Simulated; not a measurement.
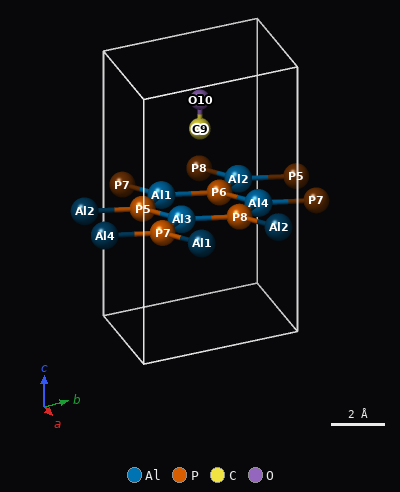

Figure 1. The input geometry (ball-and-stick view of the cell of the calculation, with the vacuum cut short, seen slightly off an axis; neighbours outside the cell are drawn fainter; atoms are numbered from 1 in the order of the input). An atom can appear more than once, as a periodic image. Near neighbours in the periodic cell (some may lie outside the picture): Al has 3 P at 2.27 Å; P has 3 Al at 2.27 Å; C has 1 O at 1.15 Å; O has 1 C at 1.15 Å.

## Geometry relaxation, with input and output: Al₄P₄CO (part 1 of 2)

System: Al₄P₄CO (slab, 10 atoms in the cell).
Method: DFT PBE+D3(BJ), scalar-relativistic, plane waves, PAW, PAW set soft_1, no spin polarisation.

The input holds or restrains some coordinates. Forces given for the steps count only the free coordinates. Figures and captions count atoms from 1; the log counts them from 0 in places.

**The input**
```yaml
crystal:
  lattice:
    - [7.8526127485, -1.0e-10, 0.0]
    - [-3.9263063742, 6.8005621263, 0.0]
    - [0.0, 0.0, 16.6587552353]
  atoms:
    - { symbol: Al, position: [0.1666666667, 0.3333333333, 0.2406395423] }
    - { symbol: Al, position: [0.1666666667, 0.8333333333, 0.2406395423] }
    - { symbol: Al, position: [0.6666666667, 0.3333333333, 0.2406395423] }
    - { symbol: Al, position: [0.6666666667, 0.8333333333, 0.2406395423] }
    - { symbol: P, position: [0.3333333333, 0.1666666667, 0.2401139787] }
    - { symbol: P, position: [0.3333333333, 0.6666666667, 0.2401139787] }
    - { symbol: P, position: [0.8333333333, 0.1666666667, 0.2401139787] }
    - { symbol: P, position: [0.8333333333, 0.6666666667, 0.2401139787] }
    - { symbol: C, position: [0.1666666667, 0.5833333333, 0.3787050801] }
    - { symbol: O, position: [0.1666666667, 0.5833333333, 0.447737849] }
basis:
  ecutwfc: 420
kpoints:
  mp_grid: { grid: [6, 6, 1] }
hamiltonian:
  xc: pbe
  pseudopotentials: { kind: paw, paw: { folder: soft_1 } }
  dispersion: d3bj
scf:
  occupations: { method: gaussian, width: 0.05 }
output:
  forces: true
  eigenvalues: true
relax:
  adjacent_minimum: "off"
  f_tol: 0.025
  max_steps: 16
  constraints: [{ sites: [0, 1, 2, 3, 4, 5, 6, 7] }, { sites: [8, 9], fix: xy }]
efield:
  axis: 3
  dipole_correction: true
  ramp_width: 0.04
```

Hardware: 1 thread of Intel Xeon (Granite Rapids), 64 GiB of memory available, shared host.

Run as:
```bash
dft run input.yaml --threads 1 --pin off --max-ram 3072MiB --backend cpu --events-out ev --progress --plain --runs-dir out
```

**Log**
```
Engine: dft, x86_64-unknown-linux-gnu
Pseudopotentials: kind: paw
Pseudopotential: Al, paw, valence charge 3, recommended cutoff 420 eV (normal), [file]
Pseudopotential: P, paw, valence charge 5, recommended cutoff 420 eV (normal), [file]
Pseudopotential: C, paw, valence charge 4, recommended cutoff 420 eV (normal), [file]
Pseudopotential: O, paw, valence charge 6, recommended cutoff 420 eV (normal), [file]
Functional definition: PBE
  parameter kappa = 0.804
  parameter beta = 0.06672455060314922
  exchange = pbe_x(kappa = kappa, mu = beta*pi^2/3)
  correlation = pbe_c(beta = beta)
Crystal: 10 atoms, lattice volume = 889.614 Å³
Basis set: ecut = 420 eV, 17329 PW (Γ), exchange–correlation on 108×108×240 points (8 copies of the dense FFT grid, shifted against one another)
Bands: 31, of which v1, the nominal top of the filled ones, is band 21 counted from 1 (20 counted from 0)
Symmetry: 2 space group operations
Space group: Cm (ITA 8), of the structure as read, at distance tolerance 9.6e-5 Å
k-points: 13 of 36 (time reversal used)
Non-local potential: Al, projectors of the file, l = 0: 2, l = 1: 2, l = 2: 1
Non-local potential: P, projectors of the file, l = 0: 2, l = 1: 2, l = 2: 1
Non-local potential: C, projectors of the file, l = 0: 2, l = 1: 2, l = 2: 1
Non-local potential: O, projectors of the file, l = 0: 2, l = 1: 2, l = 2: 1
PAW form: soft (Blöchl's): semilocal exchange-correlation on the pseudo side does not see the compensation charge
PAW one-centre angular grid: Al, 110 points (default); XC on 64 Gauss nodes
PAW one-centre angular grid: P, 110 points (default); XC on 64 Gauss nodes
PAW one-centre angular grid: C, 110 points (default); XC on 64 Gauss nodes
PAW one-centre angular grid: O, 110 points (default); XC on 64 Gauss nodes
Initial density: superposition of atomic densities (neutral atoms: chi_scale 0, normalization atom)
Initial wavefunctions: pseudopotential atomic-orbital guess
Functional: x = pbe(κ = 0.804, μ = 0.2195149727645171), c = pbe(β = 0.06672455060314922)
SCF iter   1: F=—  HF=-5993.961216 eV  |F-HF|=—  |Δ(HF+E_count)|=         —  Δρ=3.06e-2  dr2=1.12e1  ethr=3.10e-3  p=-0.000 e·Å  D=-2.00e-7 V/Å  ΔV_dip=0.00 eV  dr2_dipole=3.18e-3  V_vac-E_F(+/−)=6.06/6.06 eV  ⟨swp⟩=11.0  Hψ=2759  notcnv=0  defer=1
efield: sawtooth ramp at fractional position 0.8239 (placed from the atoms, in the widest stretch of the axis that holds none; the zero of the levels goes with the place), width 0.0400; the density the first Hamiltonian is built on has a dipole p = -0.000 e·Å; the dipole correction subtracts the counter field D = -2.00e-7 V/Å, which shifts the + side's vacuum level by +0.00 eV against the − side's; the planar-averaged density in the ramp window peaks in size at 2.2e-7 e/Å³
preconditioner: auto → Resta (q_TF=auto, 1.640 Å⁻¹)  ε∞=1.8  [insulator: Δε(μ)=2.024 eV  Ē_g=8.626 eV  σ=0.050 eV  W_gap=1.00  n_scr=56 (ndim 8)  ℏωp=7.9 eV  f_vac=0.629  D(μ)=0.00/eV (n_scr^D=0)  ε∞_Penn≈1.8  vacuum switching on, ρ_ref=5.4e-3 e/Å³]
SCF iter   2: F=—  HF=-5990.871252 eV  |F-HF|=—  |Δ(HF+E_count)|=    3.09e0  Δρ=1.45e-2  dr2=1.47e0  ethr=3.10e-3  p=-0.082 e·Å  D=-1.66e-2 V/Å  ΔV_dip=0.28 eV  dr2_dipole=1.31e-2  V_vac-E_F(+/−)=5.11/4.83 eV  ⟨swp⟩=3.0  Hψ=952  notcnv=0  defer=44
SCF iter   3: F=—  HF=-5990.726800 eV  |F-HF|=—  |Δ(HF+E_count)|=   1.44e-1  Δρ=1.00e-2  dr2=8.75e-1  ethr=3.10e-3  p=0.056 e·Å  D=1.15e-2 V/Å  ΔV_dip=-0.19 eV  dr2_dipole=1.43e-2  V_vac-E_F(+/−)=4.43/4.62 eV  ⟨swp⟩=2.0  Hψ=860  notcnv=0  defer=48
SCF iter   4: F=—  HF=-5990.565273 eV  |F-HF|=—  |Δ(HF+E_count)|=   1.62e-1  Δρ=3.29e-3  dr2=6.93e-2  ethr=2.08e-3  p=-0.033 e·Å  D=-6.79e-3 V/Å  ΔV_dip=0.11 eV  dr2_dipole=7.77e-4  V_vac-E_F(+/−)=4.55/4.44 eV  ⟨swp⟩=2.0  Hψ=854  notcnv=0  defer=49
SCF iter   5: F=—  HF=-5990.559792 eV  |F-HF|=—  |Δ(HF+E_count)|=   5.48e-3  Δρ=5.12e-4  dr2=2.44e-3  ethr=1.65e-4  p=-0.019 e·Å  D=-3.83e-3 V/Å  ΔV_dip=0.06 eV  dr2_dipole=5.73e-5  V_vac-E_F(+/−)=4.44/4.38 eV  ⟨swp⟩=2.0  Hψ=795  notcnv=0  defer=49
SCF iter   6: F=—  HF=-5990.560493 eV  |F-HF|=—  |Δ(HF+E_count)|=   7.01e-4  Δρ=1.68e-4  dr2=4.38e-4  ethr=5.81e-6  p=-0.030 e·Å  D=-6.02e-3 V/Å  ΔV_dip=0.10 eV  dr2_dipole=4.35e-5  V_vac-E_F(+/−)=4.45/4.35 eV  ⟨swp⟩=2.6  Hψ=587  notcnv=0  defer=49
SCF iter   7: F=—  HF=-5990.560602 eV  |F-HF|=—  |Δ(HF+E_count)|=   1.08e-4  Δρ=4.99e-5  dr2=3.97e-5  ethr=1.04e-6  p=-0.024 e·Å  D=-4.98e-3 V/Å  ΔV_dip=0.08 eV  dr2_dipole=3.71e-6  V_vac-E_F(+/−)=4.43/4.35 eV  ⟨swp⟩=2.0  Hψ=516  notcnv=0  defer=49
SCF iter   8: F=-5990.560619 eV  HF=-5990.560618 eV  |F-HF|=7.45e-7  |Δ(HF+E_count)|=   1.63e-5  Δρ=1.54e-5  dr2=2.96e-6  ethr=3.72e-8  p=-0.026 e·Å  D=-5.26e-3 V/Å  ΔV_dip=0.09 eV  dr2_dipole=3.81e-8  V_vac-E_F(+/−)=4.43/4.35 eV  ⟨swp⟩=19.0  Hψ=3063  notcnv=0
SCF 1 converged in 8 iterations: F = -5990.560619 eV  dr2 = 2.96e-6
  greatest PAW one-centre occupation: 0.891 electrons in one spin orbital (limit 2), on the O atom at site 9 (counted from 0), in its partial waves of l = 0
relax step   1: F+E_penalty+E_count = -5990.56061867 eV  Δ(F+E_penalty+E_count) = +0.000e0 eV  max|allowed force component| = 1.937e0 eV/Å  Δτ_max = 0.0000 Å  (8 SCF iters, dr2 threshold 1.56e-5 eV, accepted)
Initial density: handed on by an earlier stage of this run
Initial wavefunctions: those handed on with the density
iter 1 solved again at ethr=7.56e-4 eV; its pass at ethr=3.10e-3 eV (dr2=3.18e-1 eV) is discarded
SCF iter   1: F=—  HF=-5990.853287 eV  |F-HF|=—  |Δ(HF+E_count)|=         —  Δρ=1.15e-2  dr2=3.24e-1  ethr=7.56e-4  p=-0.026 e·Å  D=-5.26e-3 V/Å  ΔV_dip=0.09 eV  dr2_dipole=4.42e-5  V_vac-E_F(+/−)=4.44/4.35 eV  ⟨swp⟩=1.5  Hψ=1877  notcnv=0  defer=40
efield: sawtooth ramp at fractional position 0.8239 (handed on by an earlier solve), width 0.0400; the density the first Hamiltonian is built on has a dipole p = -0.026 e·Å; the dipole correction subtracts the counter field D = -5.26e-3 V/Å, which shifts the + side's vacuum level by +0.09 eV against the − side's; the planar-averaged density in the ramp window peaks in size at 1.2e-6 e/Å³
preconditioner: auto → Resta (q_TF=auto, 1.640 Å⁻¹)  ε∞=1.9  [insulator: Δε(μ)=1.823 eV  Ē_g=8.093 eV  σ=0.050 eV  W_gap=1.00  n_scr=56 (ndim 8)  ℏωp=7.9 eV  f_vac=0.656  D(μ)=0.00/eV (n_scr^D=0)  ε∞_Penn≈1.9  vacuum switching on, ρ_ref=4.8e-3 e/Å³]
SCF iter   2: F=—  HF=-5990.828117 eV  |F-HF|=—  |Δ(HF+E_count)|=   2.52e-2  Δρ=5.99e-3  dr2=1.03e-1  ethr=7.56e-4  p=-0.024 e·Å  D=-4.79e-3 V/Å  ΔV_dip=0.08 eV  dr2_dipole=6.64e-4  V_vac-E_F(+/−)=4.44/4.36 eV  ⟨swp⟩=2.0  Hψ=690  notcnv=0  defer=40
SCF iter   3: F=—  HF=-5990.827062 eV  |F-HF|=—  |Δ(HF+E_count)|=   1.06e-3  Δρ=3.30e-3  dr2=5.79e-2  ethr=2.45e-4  p=0.012 e·Å  D=2.49e-3 V/Å  ΔV_dip=-0.04 eV  dr2_dipole=5.48e-4  V_vac-E_F(+/−)=4.33/4.37 eV  ⟨swp⟩=2.1  Hψ=696  notcnv=0  defer=48
SCF iter   4: F=—  HF=-5990.818028 eV  |F-HF|=—  |Δ(HF+E_count)|=   9.03e-3  Δρ=2.63e-4  dr2=4.20e-4  ethr=1.38e-4  p=-0.001 e·Å  D=-2.26e-4 V/Å  ΔV_dip=0.00 eV  dr2_dipole=3.17e-5  V_vac-E_F(+/−)=4.36/4.35 eV  ⟨swp⟩=2.2  Hψ=854  notcnv=0  defer=50
SCF iter   5: F=—  HF=-5990.818023 eV  |F-HF|=—  |Δ(HF+E_count)|=   5.02e-6  Δρ=1.13e-4  dr2=6.07e-5  ethr=2.38e-7  p=0.004 e·Å  D=7.71e-4 V/Å  ΔV_dip=-0.01 eV  dr2_dipole=3.61e-6  V_vac-E_F(+/−)=4.35/4.36 eV  ⟨swp⟩=13.8  Hψ=2727  notcnv=0
SCF iter   6: F=-5990.818027 eV  HF=-5990.818029 eV  |F-HF|=2.24e-6  |Δ(HF+E_count)|=   5.35e-6  Δρ=3.57e-5  dr2=8.02e-6  ethr=1.44e-7  p=0.002 e·Å  D=4.33e-4 V/Å  ΔV_dip=-0.01 eV  dr2_dipole=1.65e-7  V_vac-E_F(+/−)=4.35/4.36 eV  ⟨swp⟩=8.5  Hψ=1852  notcnv=0
SCF 2 converged in 6 iterations: F = -5990.818027 eV  dr2 = 8.02e-6
[... from here on the iterations of each SCF are left out, up to the last one ...]
relax step   2: F+E_penalty+E_count = -5990.81802655 eV  Δ(F+E_penalty+E_count) = -2.574e-1 eV  max|allowed force component| = 1.017e0 eV/Å  Δτ_max = 0.1976 Å  (6 SCF iters, dr2 threshold 1.00e-4 eV, accepted)
efield: sawtooth ramp at fractional position 0.8239 (handed on by an earlier solve), width 0.0400; the density the first Hamiltonian is built on has a dipole p = 0.002 e·Å; the dipole correction subtracts the counter field D = 4.33e-4 V/Å, which shifts the + side's vacuum level by -0.01 eV against the − side's; the planar-averaged density in the ramp window peaks in size at 1.1e-6 e/Å³
preconditioner: auto → Resta (q_TF=auto, 1.640 Å⁻¹)  ε∞=1.9  [insulator: Δε(μ)=2.004 eV  Ē_g=8.107 eV  σ=0.050 eV  W_gap=1.00  n_scr=56 (ndim 8)  ℏωp=7.9 eV  f_vac=0.653  D(μ)=0.00/eV (n_scr^D=0)  ε∞_Penn≈1.9  vacuum switching on, ρ_ref=4.8e-3 e/Å³]
SCF 3 converged in 5 iterations: F = -5991.000725 eV  dr2 = 4.68e-5
relax step   3: F+E_penalty+E_count = -5991.00072483 eV  Δ(F+E_penalty+E_count) = -1.827e-1 eV  max|allowed force component| = 5.309e-1 eV/Å  Δτ_max = 0.1967 Å  (5 SCF iters, dr2 threshold 6.46e-5 eV, accepted)
efield: sawtooth ramp at fractional position 0.8239 (handed on by an earlier solve), width 0.0400; the density the first Hamiltonian is built on has a dipole p = 0.023 e·Å; the dipole correction subtracts the counter field D = 4.61e-3 V/Å, which shifts the + side's vacuum level by -0.08 eV against the − side's; the planar-averaged density in the ramp window peaks in size at 1.1e-6 e/Å³
preconditioner: auto → Resta (q_TF=auto, 1.640 Å⁻¹)  ε∞=1.9  [insulator: Δε(μ)=2.122 eV  Ē_g=8.097 eV  σ=0.050 eV  W_gap=1.00  n_scr=56 (ndim 8)  ℏωp=7.9 eV  f_vac=0.650  D(μ)=0.00/eV (n_scr^D=0)  ε∞_Penn≈1.9  vacuum switching on, ρ_ref=4.8e-3 e/Å³]
SCF 4 converged in 5 iterations: F = -5991.123721 eV  dr2 = 3.89e-5
relax step   4: F+E_penalty+E_count = -5991.12372122 eV  Δ(F+E_penalty+E_count) = -1.230e-1 eV  max|allowed force component| = 4.705e-1 eV/Å  Δτ_max = 0.1942 Å  (5 SCF iters, dr2 threshold 7.69e-5 eV, accepted)
efield: sawtooth ramp at fractional position 0.8239 (handed on by an earlier solve), width 0.0400; the density the first Hamiltonian is built on has a dipole p = 0.029 e·Å; the dipole correction subtracts the counter field D = 5.84e-3 V/Å, which shifts the + side's vacuum level by -0.10 eV against the − side's; the planar-averaged density in the ramp window peaks in size at 9.9e-7 e/Å³
preconditioner: auto → Resta (q_TF=auto, 1.640 Å⁻¹)  ε∞=1.9  [insulator: Δε(μ)=2.215 eV  Ē_g=8.097 eV  σ=0.050 eV  W_gap=1.00  n_scr=56 (ndim 8)  ℏωp=7.9 eV  f_vac=0.647  D(μ)=0.00/eV (n_scr^D=0)  ε∞_Penn≈1.9  vacuum switching on, ρ_ref=4.8e-3 e/Å³]
SCF 5 converged in 6 iterations: F = -5991.202761 eV  dr2 = 3.58e-6
relax step   5: F+E_penalty+E_count = -5991.20276116 eV  Δ(F+E_penalty+E_count) = -7.904e-2 eV  max|allowed force component| = 3.257e-1 eV/Å  Δτ_max = 0.1950 Å  (6 SCF iters, dr2 threshold 6.04e-5 eV, accepted)
efield: sawtooth ramp at fractional position 0.8239 (handed on by an earlier solve), width 0.0400; the density the first Hamiltonian is built on has a dipole p = 0.034 e·Å; the dipole correction subtracts the counter field D = 6.93e-3 V/Å, which shifts the + side's vacuum level by -0.12 eV against the − side's; the planar-averaged density in the ramp window peaks in size at 1.0e-6 e/Å³
preconditioner: auto → Resta (q_TF=auto, 1.640 Å⁻¹)  ε∞=1.9  [insulator: Δε(μ)=2.280 eV  Ē_g=8.101 eV  σ=0.050 eV  W_gap=1.00  n_scr=56 (ndim 8)  ℏωp=7.9 eV  f_vac=0.644  D(μ)=0.00/eV (n_scr^D=0)  ε∞_Penn≈1.9  vacuum switching on, ρ_ref=4.8e-3 e/Å³]
SCF 6 converged in 6 iterations: F = -5991.248882 eV  dr2 = 3.88e-6
relax step   6: F+E_penalty+E_count = -5991.24888159 eV  Δ(F+E_penalty+E_count) = -4.612e-2 eV  max|allowed force component| = 1.489e-1 eV/Å  Δτ_max = 0.1949 Å  (6 SCF iters, dr2 threshold 5.08e-5 eV, accepted)
efield: sawtooth ramp at fractional position 0.8239 (handed on by an earlier solve), width 0.0400; the density the first Hamiltonian is built on has a dipole p = 0.040 e·Å; the dipole correction subtracts the counter field D = 8.10e-3 V/Å, which shifts the + side's vacuum level by -0.13 eV against the − side's; the planar-averaged density in the ramp window peaks in size at 1.0e-6 e/Å³
preconditioner: auto → Resta (q_TF=auto, 1.640 Å⁻¹)  ε∞=1.9  [insulator: Δε(μ)=2.315 eV  Ē_g=8.094 eV  σ=0.050 eV  W_gap=1.00  n_scr=56 (ndim 8)  ℏωp=7.9 eV  f_vac=0.642  D(μ)=0.00/eV (n_scr^D=0)  ε∞_Penn≈1.9  vacuum switching on, ρ_ref=4.8e-3 e/Å³]
SCF 7 converged in 7 iterations: F = -5991.272853 eV  dr2 = 1.15e-7
relax step   7: F+E_penalty+E_count = -5991.27285312 eV  Δ(F+E_penalty+E_count) = -2.397e-2 eV  max|allowed force component| = 2.068e-1 eV/Å  Δτ_max = 0.1940 Å  (7 SCF iters, dr2 threshold 4.64e-6 eV, accepted)
efield: sawtooth ramp at fractional position 0.8239 (handed on by an earlier solve), width 0.0400; the density the first Hamiltonian is built on has a dipole p = 0.041 e·Å; the dipole correction subtracts the counter field D = 8.33e-3 V/Å, which shifts the + side's vacuum level by -0.14 eV against the − side's; the planar-averaged density in the ramp window peaks in size at 9.6e-7 e/Å³
preconditioner: auto → Resta (q_TF=auto, 1.640 Å⁻¹)  ε∞=1.9  [insulator: Δε(μ)=2.332 eV  Ē_g=8.100 eV  σ=0.050 eV  W_gap=1.00  n_scr=56 (ndim 8)  ℏωp=7.9 eV  f_vac=0.640  D(μ)=0.00/eV (n_scr^D=0)  ε∞_Penn≈1.9  vacuum switching on, ρ_ref=4.8e-3 e/Å³]
SCF 8 converged in 7 iterations: F = -5991.282929 eV  dr2 = 8.68e-8
relax step   8: F+E_penalty+E_count = -5991.28292873 eV  Δ(F+E_penalty+E_count) = -1.008e-2 eV  max|allowed force component| = 1.757e-1 eV/Å  Δτ_max = 0.1867 Å  (7 SCF iters, dr2 threshold 8.95e-6 eV, accepted)
efield: sawtooth ramp at fractional position 0.8239 (handed on by an earlier solve), width 0.0400; the density the first Hamiltonian is built on has a dipole p = 0.044 e·Å; the dipole correction subtracts the counter field D = 9.02e-3 V/Å, which shifts the + side's vacuum level by -0.15 eV against the − side's; the planar-averaged density in the ramp window peaks in size at 8.2e-7 e/Å³
preconditioner: auto → Resta (q_TF=auto, 1.640 Å⁻¹)  ε∞=2.0  [insulator: Δε(μ)=2.334 eV  Ē_g=8.060 eV  σ=0.050 eV  W_gap=1.00  n_scr=56 (ndim 8)  ℏωp=7.9 eV  f_vac=0.640  D(μ)=0.00/eV (n_scr^D=0)  ε∞_Penn≈2.0  vacuum switching on, ρ_ref=4.7e-3 e/Å³]
SCF 9 converged in 5 iterations: F = -5991.281703 eV  dr2 = 1.98e-6
relax step   9: F+E_penalty+E_count = -5991.28170295 eV  Δ(F+E_penalty+E_count) = +1.226e-3 eV  max|allowed force component| = 7.587e-1 eV/Å  Δτ_max = 0.0527 Å  (5 SCF iters, dr2 threshold 2.23e-5 eV, rejected (line search))
efield: sawtooth ramp at fractional position 0.8239 (handed on by an earlier solve), width 0.0400; the density the first Hamiltonian is built on has a dipole p = 0.039 e·Å; the dipole correction subtracts the counter field D = 7.92e-3 V/Å, which shifts the + side's vacuum level by -0.13 eV against the − side's; the planar-averaged density in the ramp window peaks in size at 7.9e-7 e/Å³
preconditioner: auto → Resta (q_TF=auto, 1.640 Å⁻¹)  ε∞=2.0  [insulator: Δε(μ)=2.334 eV  Ē_g=8.073 eV  σ=0.050 eV  W_gap=1.00  n_scr=56 (ndim 8)  ℏωp=7.9 eV  f_vac=0.640  D(μ)=0.00/eV (n_scr^D=0)  ε∞_Penn≈2.0  vacuum switching on, ρ_ref=4.7e-3 e/Å³]
SCF 10 converged in 6 iterations: F = -5991.283713 eV  dr2 = 5.53e-8
relax step  10: F+E_penalty+E_count = -5991.28371349 eV  Δ(F+E_penalty+E_count) = -7.848e-4 eV  max|allowed force component| = 1.798e-2 eV/Å  Δτ_max = 0.0257 Å  (6 SCF iters, accepted)
efield: sawtooth ramp at fractional position 0.8239 (handed on by an earlier solve), width 0.0400; the density the first Hamiltonian is built on has a dipole p = 0.043 e·Å; the dipole correction subtracts the counter field D = 8.82e-3 V/Å, which shifts the + side's vacuum level by -0.15 eV against the − side's; the planar-averaged density in the ramp window peaks in size at 8.3e-7 e/Å³
preconditioner: auto → Resta (q_TF=auto, 1.640 Å⁻¹)  ε∞=1.9  [insulator: Δε(μ)=2.338 eV  Ē_g=8.082 eV  σ=0.050 eV  W_gap=1.00  n_scr=56 (ndim 8)  ℏωp=7.9 eV  f_vac=0.639  D(μ)=0.00/eV (n_scr^D=0)  ε∞_Penn≈1.9  vacuum switching on, ρ_ref=4.7e-3 e/Å³]
SCF 11 converged in 7 iterations: F = -5991.285190 eV  dr2 = 4.35e-8
relax step  11: F+E_penalty+E_count = -5991.28518980 eV  Δ(F+E_penalty+E_count) = -1.476e-3 eV  max|allowed force component| = 5.619e-2 eV/Å  Δτ_max = 0.0997 Å  (7 SCF iters, accepted)
efield: sawtooth ramp at fractional position 0.8239 (handed on by an earlier solve), width 0.0400; the density the first Hamiltonian is built on has a dipole p = 0.044 e·Å; the dipole correction subtracts the counter field D = 8.87e-3 V/Å, which shifts the + side's vacuum level by -0.15 eV against the − side's; the planar-averaged density in the ramp window peaks in size at 8.8e-7 e/Å³
preconditioner: auto → Resta (q_TF=auto, 1.640 Å⁻¹)  ε∞=2.0  [insulator: Δε(μ)=2.339 eV  Ē_g=8.073 eV  σ=0.050 eV  W_gap=1.00  n_scr=56 (ndim 8)  ℏωp=7.9 eV  f_vac=0.639  D(μ)=0.00/eV (n_scr^D=0)  ε∞_Penn≈2.0  vacuum switching on, ρ_ref=4.7e-3 e/Å³]
SCF 12 converged in 6 iterations: F = -5991.285259 eV  dr2 = 9.56e-9
relax step  12: F+E_penalty+E_count = -5991.28525893 eV  Δ(F+E_penalty+E_count) = -6.913e-5 eV  max|allowed force component| = 2.756e-2 eV/Å  Δτ_max = 0.0107 Å  (6 SCF iters, accepted)
SCF iter   1: F=—  HF=-5991.285498 eV  |F-HF|=—  |Δ(HF+E_count)|=         —  Δρ=5.05e-4  dr2=5.92e-4  ethr=1.41e-5  p=0.044 e·Å  D=8.91e-3 V/Å  ΔV_dip=-0.15 eV  dr2_dipole=4.49e-7  V_vac-E_F(+/−)=4.05/4.20 eV  ⟨swp⟩=2.0  Hψ=963  notcnv=0  defer=10
efield: sawtooth ramp at fractional position 0.8239 (handed on by an earlier solve), width 0.0400; the density the first Hamiltonian is built on has a dipole p = 0.044 e·Å; the dipole correction subtracts the counter field D = 8.91e-3 V/Å, which shifts the + side's vacuum level by -0.15 eV against the − side's; the planar-averaged density in the ramp window peaks in size at 9.3e-7 e/Å³
SCF iter   2: F=—  HF=-5991.285430 eV  |F-HF|=—  |Δ(HF+E_count)|=   6.79e-5  Δρ=2.55e-4  dr2=1.65e-4  ethr=1.41e-6  p=0.043 e·Å  D=8.73e-3 V/Å  ΔV_dip=-0.15 eV  dr2_dipole=8.37e-7  V_vac-E_F(+/−)=4.05/4.20 eV  ⟨swp⟩=2.0  Hψ=659  notcnv=0  defer=11
SCF iter   3: F=—  HF=-5991.285426 eV  |F-HF|=—  |Δ(HF+E_count)|=   3.73e-6  Δρ=1.35e-4  dr2=8.98e-5  ethr=3.93e-7  p=0.044 e·Å  D=9.04e-3 V/Å  ΔV_dip=-0.15 eV  dr2_dipole=8.13e-7  V_vac-E_F(+/−)=4.05/4.20 eV  ⟨swp⟩=2.0  Hψ=529  notcnv=0  defer=11
SCF iter   4: F=—  HF=-5991.285295 eV  |F-HF|=—  |Δ(HF+E_count)|=   1.32e-4  Δρ=1.30e-5  dr2=9.07e-7  ethr=2.14e-7  p=0.044 e·Å  D=8.91e-3 V/Å  ΔV_dip=-0.15 eV  dr2_dipole=8.05e-9  V_vac-E_F(+/−)=4.05/4.20 eV  ⟨swp⟩=2.0  Hψ=529  notcnv=0  defer=11
SCF iter   5: F=-5991.285294 eV  HF=-5991.285294 eV  |F-HF|=1.62e-9  |Δ(HF+E_count)|=   1.20e-7  Δρ=2.66e-6  dr2=3.05e-8  ethr=2.38e-10  p=0.044 e·Å  D=8.93e-3 V/Å  ΔV_dip=-0.15 eV  dr2_dipole=4.15e-12  V_vac-E_F(+/−)=4.05/4.20 eV  ⟨swp⟩=8.8  Hψ=1882  notcnv=0
SCF 13 converged in 5 iterations: F = -5991.285294 eV  dr2 = 3.05e-8
relax step  13: F+E_penalty+E_count = -5991.28529442 eV  Δ(F+E_penalty+E_count) = -3.548e-5 eV  max|allowed force component| = 1.349e-2 eV/Å  Δτ_max = 0.0078 Å  (5 SCF iters, accepted)
```

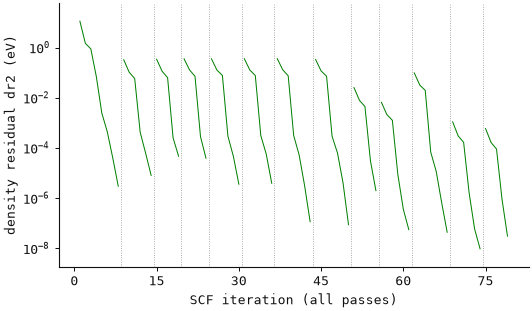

Figure 2. Convergence of the self-consistent field: density residual dr2 against the SCF iteration. The dotted lines part the SCF passes of the relaxation: geometry steps, rejected trials and re-solves on a re-selected basis. The 13 passes take 5 to 8 iterations each, 79 in all.

The PBE+D3(BJ) relaxation behind this (10 atoms in its input) took 4.1 min (wall time) on one thread of Intel Xeon 6975P-C (Granite Rapids). The machine was shared with other jobs. The program was a development build.
